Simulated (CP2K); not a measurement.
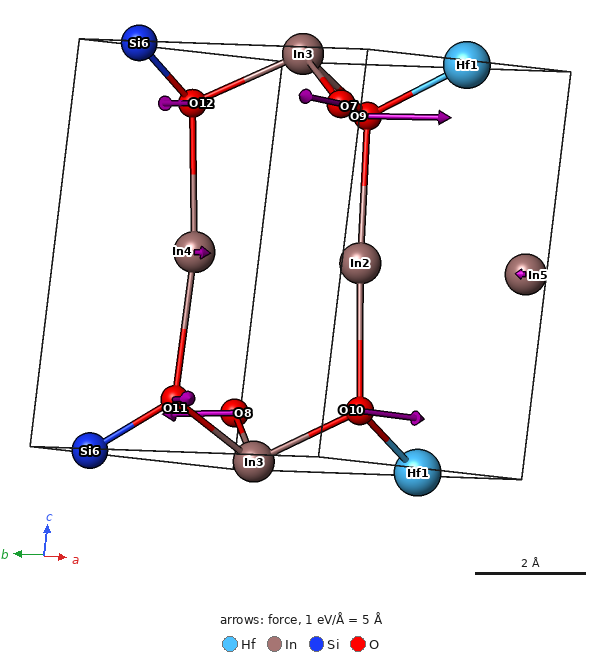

Starting geometry of solid HfIn₄SiO₆ (a generated structure, set up in C2) with the computed forces as purple arrows. The picture is a ball-and-stick view of the cell of the calculation, seen from a free direction.

The run lets cell and atoms move.

The calculation used Kohn-Sham DFT of a periodic cell, PBE with D4, GTH-PBE with UZH-DZVP basis (CP2K). Set-up: k-point mesh 5 × 5 × 3; occupations fermi-dirac; smearing width 0.05 eV; target pressure 0 GPa; optimiser BFGS; no spin polarisation.

**Is this structure relaxed? If not, where do the atoms go?**

It isn't relaxed: the largest force vector, on O atoms, is 0.31 eV/Å. The final displacements follow the starting forces only in part (cosine between the two patterns 0.55). The energy falls by 6.5 meV per atom in 16 geometry steps. Largest force component: 0.31 eV/Å at the start, 0.013 eV/Å at the end. The largest moves relative to the cell, 0.033 Å, are those of O9, O10, O11 and O12. O10 goes along [2 −1 3]. By element the largest moves are O 0.033 Å, In 0.011 Å, Hf 0.002 Å. Si stays in place. The drawn cell changes as follows: a = b 5.431 → 5.396 Å (−0.6 %), c 7.636 → 7.460 Å (−2.3 %), α 97.0° → 97.1°, β 97.0° → 97.1°; the volume changes by −3.6 %. Some distances before and after: In4–O12 2.725 → 2.635 Å, In2–O10 2.726 → 2.636 Å, Hf1–O7 2.134 → 2.109 Å, Hf1–O10 2.136 → 2.114 Å. The space group stays C2 (No. 5).

Run time: the PBE+D4 cell relaxation behind this (12 atoms in its input) took 15 min of wall time on 6 MPI ranks of Intel Xeon Platinum 8375C (Ice Lake). Command: `OMP_NUM_THREADS=1 mpirun -n 6 cp2k.psmp -i hfin4sio6_vcrelax.inp -o hfin4sio6_vcrelax.out`. The host was shared with other jobs.
